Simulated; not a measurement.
CF$_{2}$GeN: geometry relaxation

The run: geometry relaxation of CF$_{2}$GeN, multiplicity 2, SMILES N#[C][Ge]([F])[F]. Method and program: UKS PBE-D4/def2-SVP.

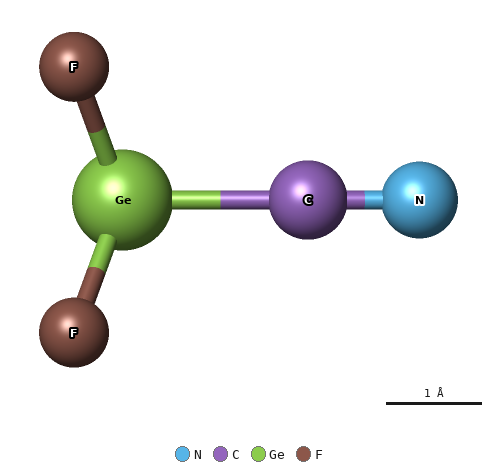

Figure 1. The structure as given in the input (ball-and-stick view, seen at a tilt). Sticks mark near contacts.

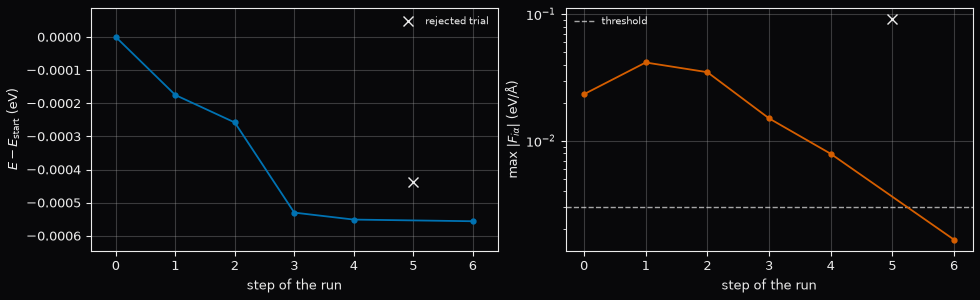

Figure 2. Progress of the relaxation, step by step (the first geometry is step 0 here and step 1 in the log).

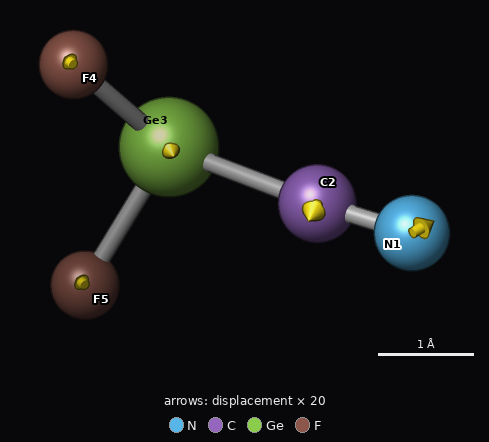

Figure 3. The starting structure with the displacements as yellow arrows, magnified 20 times (ball-and-stick view, seen at a tilt). The two geometries are laid on each other by the best rigid fit. The atom that moves furthest after the best rigid fit is C2 (0.017 Å). By element the largest moves are C 0.017 Å, N 0.016 Å, Ge 0.010 Å, F 0.009 Å. Over 6 geometry steps the energy falls by 0.001 eV. Largest force component: 0.023 eV/Å at the start, 0.0017 eV/Å at the end. The line search rejected the trial step at point 5 (counted from 0) and went back. (Atoms are counted from 1 in the order of the input.)

These pictures come from the run below.

**Input file**
```yaml
crystal:
  periodic: [false, false, false]
  atoms:
    - { symbol: "N", position_ang: [1.457937, -1.467839, 1.264863] }
    - { symbol: C, position_ang: [0.673151, -0.733508, 0.78997] }
    - { symbol: Ge, position_ang: [-0.69897, 0.502533, 0.153169] }
    - { symbol: F, position_ang: [-1.534026, -0.335267, -1.138042] }
    - { symbol: F, position_ang: [0.163068, 1.824481, -0.60551] }
magnetization:
  spin_polarized: true
  initial_magnetization: 1
basis:
  gaussian: { orbitals: def2-SVP }
hamiltonian:
  xc: pbe
  dispersion: d4
output:
  forces: true
relax:
  f_tol: 0.003
  max_steps: 120
```

Command:
```bash
dft run input.yaml --threads 1 --pin off --max-ram 2560MiB --backend cpu --events-out ev --progress --plain --runs-dir out
```

**Log**
```
The last accepted step is kept in [file] (removed where the run ends without a failure and the disk answers)
Engine: dft, aarch64-unknown-linux-gnu
Functional definition: PBE
  parameter kappa = 0.804
  parameter beta = 0.06672455060314922
  exchange = pbe_x(kappa = kappa, mu = beta*pi^2/3)
  correlation = pbe_c(beta = beta)
977 factors; their error is unknown
mean field evaluation 1: about -64440.9876 eV, gradient 4.5e1 eV
mean field evaluation 2: about -64373.1628 eV, gradient 1.2e2 eV
mean field evaluation 4: about -64448.9868 eV, gradient 5.4e0 eV
mean field evaluation 8: about -64449.1405 eV, gradient 1.6e-1 eV
mean field evaluation 16: about -64449.0706 eV, gradient 1.4e-3 eV
mean field -64449.07056393 eV, -2368.4596580754 hartree, gradient 2.7e-5 eV, S^2 0.751349; 0 other end points of the search recorded, 0 dependent functions left out
the calculation of the forces begins
reference -64449.07059108 eV, -2368.4596590732 hartree; 32, 31 occupied and 56, 57 virtual orbitals, 977 factors
relax step   1: F+E_penalty+E_count = -64449.17542811 eV  Δ(F+E_penalty+E_count) = +0.000e0 eV  max|allowed force component| = 2.341e-2 eV/Å  Δτ_max = 0.0000 Å  (33 SCF iters, accepted)
these checks for a lower state are left out or cut short: starts, cluster_reference, orbital_swaps, neighbouring_geometries, increment
977 factors; their error is unknown
mean field -64449.07082596 eV, -2368.4596677048 hartree, gradient 1.3e-5 eV, S^2 0.751347; 0 other end points of the search recorded, 0 dependent functions left out
the calculation of the forces begins
reference -64449.07085312 eV, -2368.4596687031 hartree; 32, 31 occupied and 56, 57 virtual orbitals, 977 factors
relax step   2: F+E_penalty+E_count = -64449.17560283 eV  Δ(F+E_penalty+E_count) = -1.747e-4 eV  max|allowed force component| = 4.166e-2 eV/Å  Δτ_max = 0.0065 Å  (35 SCF iters, accepted)
these checks for a lower state are left out or cut short: starts, cluster_reference, orbital_swaps, neighbouring_geometries, increment
977 factors; their error is unknown
mean field evaluation 32: about -64449.0709 eV, gradient 1.3e-4 eV
mean field -64449.07089597 eV, -2368.4596702776 hartree, gradient 1.4e-5 eV, S^2 0.751347; 0 other end points of the search recorded, 0 dependent functions left out
the calculation of the forces begins
reference -64449.07092313 eV, -2368.4596712759 hartree; 32, 31 occupied and 56, 57 virtual orbitals, 977 factors
relax step   3: F+E_penalty+E_count = -64449.17568594 eV  Δ(F+E_penalty+E_count) = -8.311e-5 eV  max|allowed force component| = 3.493e-2 eV/Å  Δτ_max = 0.0014 Å  (29 SCF iters, accepted)
these checks for a lower state are left out or cut short: starts, cluster_reference, orbital_swaps, neighbouring_geometries, increment
977 factors; their error is unknown
mean field -64449.07114299 eV, -2368.4596793554 hartree, gradient 9.0e-6 eV, S^2 0.751347; 0 other end points of the search recorded, 0 dependent functions left out
the calculation of the forces begins
reference -64449.07117017 eV, -2368.4596803544 hartree; 32, 31 occupied and 56, 57 virtual orbitals, 977 factors
relax step   4: F+E_penalty+E_count = -64449.17595780 eV  Δ(F+E_penalty+E_count) = -2.719e-4 eV  max|allowed force component| = 1.508e-2 eV/Å  Δτ_max = 0.0104 Å  (35 SCF iters, accepted)
these checks for a lower state are left out or cut short: starts, cluster_reference, orbital_swaps, neighbouring_geometries, increment
977 factors; their error is unknown
mean field -64449.07118487 eV, -2368.4596808946 hartree, gradient 1.5e-5 eV, S^2 0.751349; 0 other end points of the search recorded, 0 dependent functions left out
the calculation of the forces begins
reference -64449.07121206 eV, -2368.4596818937 hartree; 32, 31 occupied and 56, 57 virtual orbitals, 977 factors
relax step   5: F+E_penalty+E_count = -64449.17597938 eV  Δ(F+E_penalty+E_count) = -2.158e-5 eV  max|allowed force component| = 7.920e-3 eV/Å  Δτ_max = 0.0022 Å  (35 SCF iters, accepted)
these checks for a lower state are left out or cut short: starts, cluster_reference, orbital_swaps, neighbouring_geometries, increment
977 factors; their error is unknown
mean field -64449.07106264 eV, -2368.4596764027 hartree, gradient 1.6e-5 eV, S^2 0.751350; 0 other end points of the search recorded, 0 dependent functions left out
the calculation of the forces begins
reference -64449.07108982 eV, -2368.4596774015 hartree; 32, 31 occupied and 56, 57 virtual orbitals, 977 factors
relax step   6: F+E_penalty+E_count = -64449.17586743 eV  Δ(F+E_penalty+E_count) = +1.120e-4 eV  max|allowed force component| = 9.263e-2 eV/Å  Δτ_max = 0.0014 Å  (29 SCF iters, rejected (line search))
these checks for a lower state are left out or cut short: starts, cluster_reference, orbital_swaps, neighbouring_geometries, increment
977 factors; their error is unknown
mean field -64449.07120270 eV, -2368.4596815498 hartree, gradient 4.6e-5 eV, S^2 0.751350; 0 other end points of the search recorded, 0 dependent functions left out
the calculation of the forces begins
reference -64449.07122989 eV, -2368.4596825489 hartree; 32, 31 occupied and 56, 57 virtual orbitals, 977 factors
relax step   7: F+E_penalty+E_count = -64449.17598444 eV  Δ(F+E_penalty+E_count) = -5.064e-6 eV  max|allowed force component| = 1.660e-3 eV/Å  Δτ_max = 0.0007 Å  (25 SCF iters, accepted)
977 factors; their error is unknown
mean field evaluation 64: about -64448.9854 eV, gradient 5.4e0 eV
mean field -64449.07120270 eV, -2368.4596815498 hartree, gradient 4.6e-5 eV, S^2 0.751350; 1 other end points of the search recorded, 0 dependent functions left out
the calculation of the forces begins
reference -64449.07122989 eV, -2368.4596825489 hartree; 32, 31 occupied and 56, 57 virtual orbitals, 977 factors
Total energy: -64449.17601163 eV, -2368.4635332068 hartree
Atom 0 at     1.453857    -1.468514     1.280929 Å, force    -0.000746     0.000962    -0.000154 eV/Å
Atom 1 at     0.683461    -0.738180     0.777158 Å, force     0.001025    -0.001660     0.000607 eV/Å
Atom 2 at    -0.691402     0.497140     0.149944 Å, force     0.000547     0.000194     0.000017 eV/Å
Atom 3 at    -1.541041    -0.329708    -1.138150 Å, force    -0.000875    -0.000462    -0.000458 eV/Å
Atom 4 at     0.156286     1.829662    -0.605432 Å, force     0.000049     0.000965    -0.000012 eV/Å
Dipole moment:    -0.387845     0.258474     0.188253 e Å
```

**Trajectory as extended XYZ (Å, eV, eV/Å), 7 frames, from step=1 to step=7**
```
5
Properties=species:S:1:pos:R:3:forces:R:3 step=1 energy=-64449.17543
N     1.4579   -1.4678    1.2649   -0.0187   0.0116   0.0122
C     0.6732   -0.7335    0.7900    0.0117  -0.0043  -0.0163
Ge   -0.6990    0.5025    0.1532    0.0234  -0.0179  -0.0120
F    -1.5340   -0.3353   -1.1380   -0.0055   0.0093   0.0093
F     0.1631    1.8245   -0.6055   -0.0109   0.0013   0.0068
5
Properties=species:S:1:pos:R:3:forces:R:3 step=2 energy=-64449.17560
N     1.4582   -1.4692    1.2703   -0.0084   0.0016   0.0203
C     0.6764   -0.7359    0.7893    0.0093   0.0032  -0.0417
Ge   -0.6943    0.4995    0.1497   -0.0110   0.0034   0.0165
F    -1.5388   -0.3324   -1.1389    0.0096   0.0019   0.0041
F     0.1596    1.8283   -0.6059    0.0004  -0.0100   0.0007
5
Properties=species:S:1:pos:R:3:forces:R:3 step=3 energy=-64449.17569
N     1.4577   -1.4689    1.2709   -0.0065   0.0005   0.0186
C     0.6768   -0.7358    0.7879    0.0086   0.0018  -0.0349
Ge   -0.6944    0.4994    0.1501   -0.0084   0.0026   0.0141
F    -1.5386   -0.3323   -1.1387    0.0060   0.0011   0.0021
F     0.1596    1.8280   -0.6057    0.0003  -0.0060   0.0001
5
Properties=species:S:1:pos:R:3:forces:R:3 step=4 energy=-64449.17596
N     1.4543   -1.4678    1.2783   -0.0062   0.0050   0.0001
C     0.6814   -0.7371    0.7787    0.0151  -0.0139   0.0043
Ge   -0.6924    0.4976    0.1503   -0.0046   0.0038   0.0094
F    -1.5399   -0.3305   -1.1379   -0.0075  -0.0048  -0.0090
F     0.1577    1.8282   -0.6049    0.0032   0.0099  -0.0048
5
Properties=species:S:1:pos:R:3:forces:R:3 step=5 energy=-64449.17598
N     1.4539   -1.4681    1.2804   -0.0034   0.0030  -0.0011
C     0.6829   -0.7379    0.7773    0.0079  -0.0076   0.0036
Ge   -0.6916    0.4971    0.1499   -0.0025   0.0019   0.0070
F    -1.5408   -0.3298   -1.1380   -0.0048  -0.0036  -0.0063
F     0.1567    1.8292   -0.6052    0.0027   0.0063  -0.0033
5
Properties=species:S:1:pos:R:3:forces:R:3 step=6 energy=-64449.17587 accepted=F
N     1.4533   -1.4675    1.2799    0.0926  -0.0876   0.0596
C     0.6832   -0.7382    0.7772   -0.0889   0.0835  -0.0542
Ge   -0.6917    0.4971    0.1513   -0.0020   0.0052  -0.0371
F    -1.5405   -0.3301   -1.1384    0.0083   0.0108   0.0203
F     0.1569    1.8292   -0.6056   -0.0100  -0.0118   0.0115
5
Properties=species:S:1:pos:R:3:forces:R:3 step=7 energy=-64449.17598
N     1.4539   -1.4685    1.2809   -0.0007   0.0010  -0.0002
C     0.6835   -0.7382    0.7772    0.0010  -0.0017   0.0006
Ge   -0.6914    0.4971    0.1499    0.0005   0.0002   0.0000
F    -1.5410   -0.3297   -1.1381   -0.0009  -0.0005  -0.0005
F     0.1563    1.8297   -0.6054    0.0000   0.0010   0.0000
```

**Summary**

| quantity | value |
| --- | --- |
| outcome | converged |
| total energy | −64449.1760 eV |
| mean-field energy | −64449.0712 eV |
| ⟨S²⟩ | 0.751 |
| largest force (length of the vector) at the end | 0.002 eV/Å |
| hardware | 1 thread of Arm Neoverse V2, 112 GiB of memory available, shared host |
| wall time | 30 s |
| peak memory | 0.18 GiB |
